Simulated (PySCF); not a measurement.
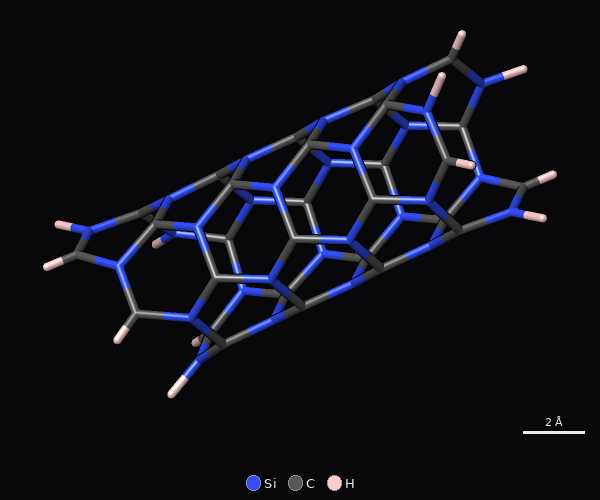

*The structure as given in the input (stick view, seen at a tilt).*

Bond lengths as drawn: C–H 1.08 Å, C–Si 1.79 to 1.88 Å and H–Si 1.48 Å.

C28H12Si28: NMR shielding calculation

System: C28H12Si28 ((3,3) SiC nanotube piece).
Method: GIAO KT3/pcSseg-1 NMR shielding, non-relativistic, gas phase (PySCF 2.14.0).

The geometry comes from this level: GFN2-xTB. Figures and captions count atoms from 1; the log counts them from 0 in places.

What the program printed:
```
start: PBE on a coarse grid of 77097 points
cycle   1  E = -9171.5020799916  dE =  9.502e+00  |g| = 2.756e+00  |ddm| = 1.096e+01
cycle   2  E = -9163.3644117559  dE =  8.138e+00  |g| = 5.282e+00  |ddm| = 9.894e+00
cycle   3  E = -9173.2757438049  dE = -9.911e+00  |g| = 8.879e-01  |ddm| = 8.561e+00
cycle   4  E = -9173.3435111765  dE = -6.777e-02  |g| = 8.533e-01  |ddm| = 2.591e+00
cycle   5  E = -9173.5674439553  dE = -2.239e-01  |g| = 3.506e-01  |ddm| = 1.428e+00
cycle   6  E = -9173.6042895057  dE = -3.685e-02  |g| = 1.301e-01  |ddm| = 6.764e-01
cycle   7  E = -9173.6066928854  dE = -2.403e-03  |g| = 1.031e-01  |ddm| = 3.019e-01
cycle   8  E = -9173.6100871698  dE = -3.394e-03  |g| = 2.294e-02  |ddm| = 1.575e-01
cycle   9  E = -9173.6102057369  dE = -1.186e-04  |g| = 1.428e-02  |ddm| = 4.803e-02
cycle  10  E = -9173.6102635326  dE = -5.780e-05  |g| = 4.493e-03  |ddm| = 2.132e-02
final grid: 619593 points
cycle  11  E = -9262.2835924574  dE = -2.050e-01  |g| = 6.428e-01  |ddm| = 1.285e+00
cycle  12  E = -9262.2939130969  dE = -1.032e-02  |g| = 3.348e-01  |ddm| = 6.211e-01
cycle  13  E = -9262.2931180105  dE =  7.951e-04  |g| = 1.980e-01  |ddm| = 6.266e-01
cycle  14  E = -9262.3048049368  dE = -1.169e-02  |g| = 5.007e-02  |ddm| = 3.681e-01
cycle  15  E = -9262.3056828642  dE = -8.779e-04  |g| = 6.864e-03  |ddm| = 7.932e-02
cycle  16  E = -9262.3056885987  dE = -5.735e-06  |g| = 5.205e-03  |ddm| = 1.585e-02
cycle  17  E = -9262.3056984690  dE = -9.870e-06  |g| = 1.502e-03  |ddm| = 8.968e-03
cycle  18  E = -9262.3056976590  dE =  8.101e-07  |g| = 9.972e-04  |ddm| = 3.321e-03
cycle  19  E = -9262.3057009836  dE = -3.325e-06  |g| = 2.525e-04  |ddm| = 1.737e-03
cycle  20  E = -9262.3056991796  dE =  1.804e-06  |g| = 1.072e-04  |ddm| = 4.737e-04
cycle  21  E = -9262.3056998111  dE = -6.315e-07  |g| = 4.853e-05  |ddm| = 1.901e-04
converged SCF energy = -9262.3056998111

GIAO shielding tensors (ppm)
atom      isotropic    diamagn.    paramagn.     s11        s22        s33       span
  0 Si     280.688     884.283    -603.595    137.344    329.532    375.187    237.843
  1 C       91.742     266.921    -175.179      4.428    105.924    164.874    160.446
  2 Si     257.976     897.486    -639.510    162.090    258.100    353.738    191.648
  3 C      105.782     273.396    -167.614     43.806    110.009    163.532    119.726
  4 C       93.514     295.267    -201.753     55.906     73.607    151.028     95.122
  5 Si     263.730     890.726    -626.997    120.283    301.429    369.476    249.193
  6 C       94.123     275.452    -181.330      7.970    116.641    157.757    149.787
  7 C       94.708     296.610    -201.902     61.548     67.940    154.636     93.088
  8 Si     249.775     891.528    -641.753    105.677    274.053    369.593    263.916
  9 C       83.588     292.611    -209.023     24.194     72.095    154.476    130.283
 10 Si     254.868     906.111    -651.243    183.124    220.022    361.458    178.335
 11 C       81.928     299.798    -217.870     49.796     55.670    140.319     90.523
 12 Si     258.462     909.571    -651.109    187.847    227.221    360.319    172.471
 13 C       71.157     303.298    -232.141     37.133     38.522    137.816    100.683
 14 Si     236.256     901.711    -665.455    149.694    204.147    354.928    205.234
 15 C       93.954     306.831    -212.876     56.279     78.710    146.874     90.594
 16 Si     251.555     907.665    -656.110    172.761    216.578    365.326    192.565
 17 C       87.058     303.394    -216.335     49.312     64.014    147.849     98.538
 18 Si     260.000     901.239    -641.239    187.453    232.219    360.326    172.873
 19 C       92.446     306.665    -214.220     53.775     72.648    150.915     97.140
 20 Si     254.140     908.219    -654.079    182.765    209.437    370.217    187.452
 21 C       86.995     305.999    -219.005     47.496     67.486    146.002     98.505
 22 Si     250.062     911.883    -661.821    186.918    213.019    350.248    163.330
 23 C       94.872     307.724    -212.852     63.967     72.866    147.783     83.816
 24 Si     252.065     912.020    -659.955    194.275    215.417    346.502    152.227
 25 C       87.360     307.725    -220.364     54.360     61.360    146.360     92.001
 26 Si     248.922     910.826    -661.904    165.886    216.387    364.493    198.606
 27 C       94.312     306.387    -212.076     58.560     75.148    149.227     90.667
 28 Si     250.807     911.257    -660.450    185.239    222.016    345.166    159.927
 29 C       94.294     307.857    -213.563     61.653     74.386    146.842     85.189
 30 Si     256.964     910.679    -653.715    188.998    222.965    358.929    169.931
 31 C       94.030     306.513    -212.482     56.288     74.885    150.917     94.629
 32 Si     245.653     911.685    -666.033    175.573    213.990    347.395    171.821
 33 C       86.533     308.479    -221.945     50.680     67.973    140.948     90.268
 34 Si     253.096     910.901    -657.805    176.910    216.886    365.492    188.583
 35 C       96.979     306.111    -209.132     60.201     77.879    152.857     92.656
 36 Si     255.768     907.180    -651.412    187.879    215.091    364.333    176.454
 37 C       77.742     302.713    -224.972     40.638     50.058    142.529    101.890
 38 Si     250.264     910.501    -660.236    172.451    215.819    362.523    190.072
 39 C       97.787     293.593    -195.806     61.864     78.667    152.829     90.965
 40 Si     255.279     906.911    -651.632    183.551    217.517    364.769    181.218
 41 C       79.291     302.837    -223.546     42.698     53.273    141.901     99.203
 42 Si     254.204     910.306    -656.101    185.158    217.357    360.098    174.941
 43 C       97.306     294.005    -196.699     60.814     77.897    153.207     92.392
 44 Si     254.108     907.327    -653.219    182.721    214.811    364.791    182.069
 45 C       78.599     302.724    -224.125     41.085     52.746    141.967    100.882
 46 Si     247.146     900.392    -653.246    185.243    197.417    358.778    173.535
 47 C       98.234     293.188    -194.953     61.844     79.867    152.993     91.149
 48 Si     266.874     888.633    -621.759    121.763    308.549    370.310    248.547
 49 C       90.270     273.216    -182.945      2.996    111.434    156.381    153.386
 50 Si     247.289     900.212    -652.923    184.665    197.161    360.042    175.376
 51 Si     266.843     888.348    -621.506    122.253    307.214    371.061    248.808
 52 C       90.278     273.220    -182.942      2.914    111.546    156.374    153.460
 53 Si     245.984     899.997    -654.013    184.209    194.842    358.901    174.692
 54 Si     267.540     888.619    -621.080    123.393    308.403    370.823    247.431
 55 C       90.305     273.285    -182.980      2.919    111.467    156.529    153.610
 56 H       24.674      22.694       1.980     21.032     22.081     30.908      9.875
 57 H       26.124      20.614       5.510     24.115     25.452     28.805      4.690
 58 H       27.333      27.891      -0.557     24.136     26.346     31.519      7.382
 59 H       24.711      27.668      -2.957     21.428     22.255     30.451      9.023
 60 H       26.175      28.588      -2.413     24.420     25.540     28.564      4.144
 61 H       24.307      28.398      -4.091     20.762     22.274     29.884      9.123
 62 H       24.710      26.107      -1.397     21.107     22.182     30.841      9.733
 63 H       26.022      26.070      -0.048     23.955     25.407     28.705      4.750
 64 H       24.719      25.775      -1.057     21.123     22.170     30.864      9.741
 65 H       26.053      25.975       0.078     23.947     25.455     28.757      4.810
 66 H       24.712      25.969      -1.256     21.127     22.175     30.835      9.708
 67 H       26.047      26.339      -0.292     23.953     25.478     28.709      4.757
```

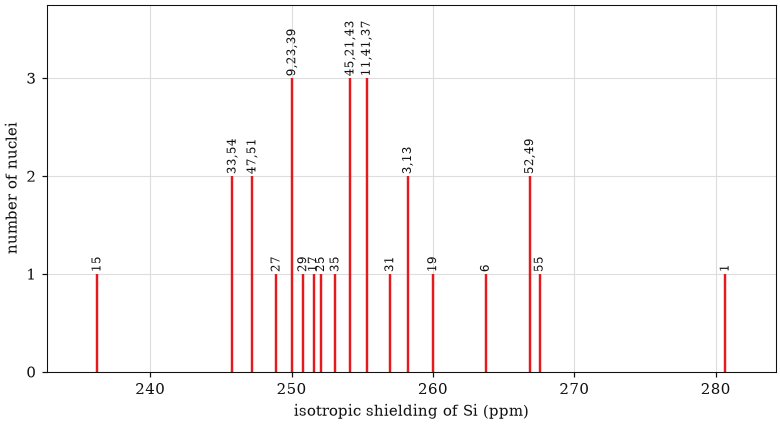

*Isotropic shieldings of the silicon nuclei in this fixed geometry, labelled by atom number; shielding grows to the right, so chemical shift grows to the left.*

The least shielded is Si15 (236.3 ppm), the most shielded Si1 (280.7 ppm).

This output came from the following input.

The input:
```
{"job": {"kind": "nmr", "xc": "KT3", "basis": "pcSseg-1", "pop": false}, "charge": 0, "multiplicity": 1}
Si     2.650301     0.006052    -7.600107
C      2.102054     1.707601    -7.602214
Si     1.133399     2.273777    -6.138395
C     -0.540888     2.960028    -5.989697
C     -2.691599     0.991294    -4.490503
Si    -2.802211    -0.037098    -6.001381
C     -2.154682    -1.712158    -6.033834
C      0.430766    -2.915374    -4.481435
Si     1.398977    -2.509749    -5.981134
C      2.460767    -1.034320    -6.095861
Si     2.446854    -0.052810    -4.491735
C      1.873794     1.685104    -4.531574
Si     1.159049     2.264328    -2.929631
C     -0.630368     2.757913    -2.886391
Si    -1.456186     2.396298    -4.512490
C     -2.709901     0.950413    -1.295012
Si    -2.687205     0.027488    -2.896779
C     -2.075540    -1.726373    -2.910258
Si    -1.331388    -2.288461    -4.504045
C      0.406575    -2.857188    -1.287381
Si     1.258599    -2.432308    -2.868968
C      2.472294    -1.026851    -2.918820
Si     2.510060    -0.056716    -1.333029
C      1.959320     1.714257    -1.349173
Si     1.219549     2.266900     0.254379
C     -0.584807     2.724005     0.297463
Si    -1.454366     2.336448    -1.292432
C     -2.709746     0.937426     1.884593
Si    -2.742577    -0.003929     0.288910
C     -2.165784    -1.776473     0.288123
Si    -1.378175    -2.301966    -1.298315
C      0.406253    -2.803443     1.884700
Si     1.256819    -2.389795     0.294186
C      2.490409    -0.996055     0.262585
Si     2.551238    -0.035806     1.844964
C      2.037854     1.753709     1.835344
Si     1.261456     2.263980     3.434856
C     -0.552144     2.638532     3.483443
Si    -1.416239     2.283561     1.887742
C     -2.707214     0.946219     5.077494
Si    -2.726817    -0.009928     3.472328
C     -2.137418    -1.768995     3.486956
Si    -1.393413    -2.310375     1.883681
C      0.416495    -2.791303     5.070987
Si     1.246738    -2.333117     3.463566
C      2.473544    -0.944437     3.454181
Si     2.576753    -0.010116     5.051799
C      2.110886     1.787001     5.028507
Si     1.314903     2.458060     6.540832
C     -0.451383     2.765381     6.588070
Si    -1.379319     2.244616     5.093278
Si    -2.884912    -0.093040     6.579459
C     -2.288987    -1.784783     6.594517
Si    -1.376005    -2.305574     5.090598
Si     1.413226    -2.413882     6.564971
C      2.584312    -1.055474     6.560139
H      3.295672    -0.599339    -8.783029
H      2.154841     2.317323    -8.493207
H     -1.065771     3.267643    -6.884674
H     -3.428383     0.503950    -7.225676
H     -2.198048    -2.333761    -6.916263
H      1.334500    -3.389483    -7.171019
H      2.142019     2.748509     7.730388
H     -0.957417     3.122236     7.472985
H     -3.533380     0.469756     7.780770
H     -2.331401    -2.409781     7.474389
H      1.259194    -3.248089     7.774724
H      3.155181    -0.778465     7.434342
```

The first line tells a small driver script what to run in PySCF; the rest is the geometry in Å.

Run as:
```bash
OMP_NUM_THREADS=8 python <driver script> task.json out
```

Summary:

| quantity | value |
| --- | --- |
| outcome | converged |
| total energy | −9262.305700 hartree |
| HOMO | −4.81 eV |
| LUMO | −3.26 eV |
| dipole moment | 1.35 D |
| isotropic shielding, Si | 236.3 to 280.7 ppm |
| isotropic shielding, C | 71.2 to 105.8 ppm |
| isotropic shielding, H | 24.3 to 27.3 ppm |
| hardware | 8 CPU threads, shared host |
| wall time | 1.7 min (CPU time 9.9 min) |
| peak memory | 4.5 GiB |

Hardware used: 8 threads of Intel Xeon 6975P-C. The machine was shared with other jobs.
